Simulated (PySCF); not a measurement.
## Ru⁺: atomic calculation

System: Ru⁺, configuration 1s2 2s2 2p6 3s2 3p6 3d10 4s2 4p6 4d6 5p1, multiplicity 6.
Method: unrestricted HF, def2-QZVPPD with ECP28, scalar-relativistic core potential (PySCF).

## Input
```python
from pyscf import gto, scf, dft, mp, cc
mol = gto.M(atom="Ru 0 0 0", charge=1, spin=5, symmetry="D2h",
            basis="def2-QZVPPD",
            ecp="def2-QZVPPD")
mf = scf.UHF(mol)
mf.irrep_nelec = {'Ag': (3, 1), 'B1g': (1, 1), 'B2g': (1, 0), 'B3g': (1, 0), 'B1u': (2, 1), 'B2u': (1, 1), 'B3u': (1, 1)}
mf.kernel()
```

The script is an equivalent of what the driver set up; the driver started from orbitals of its own, so the log can be shorter than this script's would be, and it computed the properties (radii, ⟨L²⟩, response) afterwards. It held the occupations shell by shell, which the script's counts by irreducible representation don't always enforce.

Hardware: 1 CPU thread, shared host.

## Output (extracts)
```
damping factor = 0
level_shift factor = 0
DIIS = <class 'pyscf.scf.diis.CDIIS'>
diis_start_cycle = 1
diis_space = 10
diis_damp = 0
SCF conv_tol = 1e-09
SCF conv_tol_grad = None
number electrons alpha = 10  beta = 5
cycle= 1 E= -93.7157144631417  delta_E= -0.00569  |g|= 0.0303  |ddm|= 0.0414
cycle= 2 E= -93.7162028232242  delta_E= -0.000488  |g|= 0.00972  |ddm|= 0.0193
cycle= 3 E= -93.7163494266266  delta_E= -0.000147  |g|= 0.00363  |ddm|= 0.0176
cycle= 4 E= -93.7163930121723  delta_E= -4.36e-05  |g|= 0.00126  |ddm|= 0.0145
cycle= 5 E= -93.7163977809778  delta_E= -4.77e-06  |g|= 0.000381  |ddm|= 0.00567
cycle= 6 E= -93.7163980084411  delta_E= -2.27e-07  |g|= 5.28e-05  |ddm|= 0.00131
cycle= 7 E= -93.7163980118932  delta_E= -3.45e-09  |g|= 8.92e-06  |ddm|= 0.000115
cycle= 8 E= -93.7163980119711  delta_E= -7.79e-11  |g|= 1e-06  |ddm|= 1.58e-05
converged SCF energy = -93.7163980119711  <S^2> = 8.7534045  2S+1 = 6.0011347
```

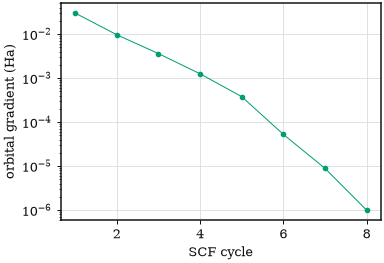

Convergence: orbital gradient against the SCF cycle. The residual falls at every step. It goes from 0.030 to 1.0×10⁻⁶ in 8 steps.

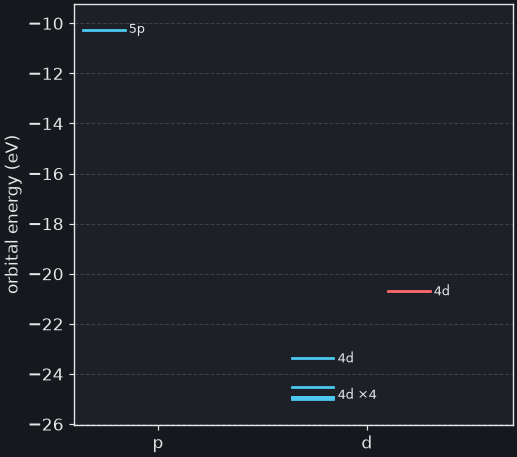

Orbital energies of the mean field, from the top down to −25.0 eV, by angular momentum, α spin at the left of each column and β at the right; ×n counts the orbitals under one label. The highest filled orbital is 5p α at −10.3 eV, the lowest empty one s α at −9.20 eV.

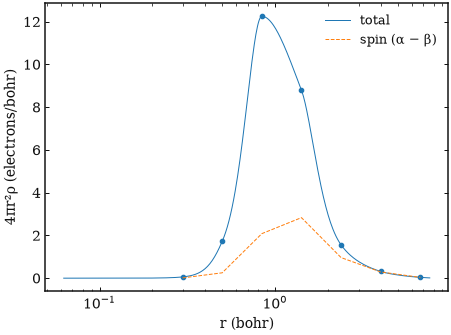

Spherically averaged radial density 4πr²ρ of the mean field (valence electrons alone, under a core potential) and its spin part; markers are the stored points, which are sparse, and the line is a monotone interpolation between them. The largest stored value is 12.3 electrons/bohr at r = 0.84 bohr. Root-mean-square radii of the shells: 4s 1.09, 4p 1.21, 4d 1.67, 5p 4.06 bohr.

## Summary

- outcome: converged
- total energy (valence electrons, under a core potential): −93.716398 hartree
- ⟨S²⟩: 8.753
- ⟨L²⟩: 8.06
- SCF iterations: 8
- CPU time: 11 s (integrals apart)

## Remarks

This is not the ground configuration of the species. ⟨L²⟩ departs from that of the intended term, so the determinant mixes terms. Limits: unstable response matrix: no polarizability.
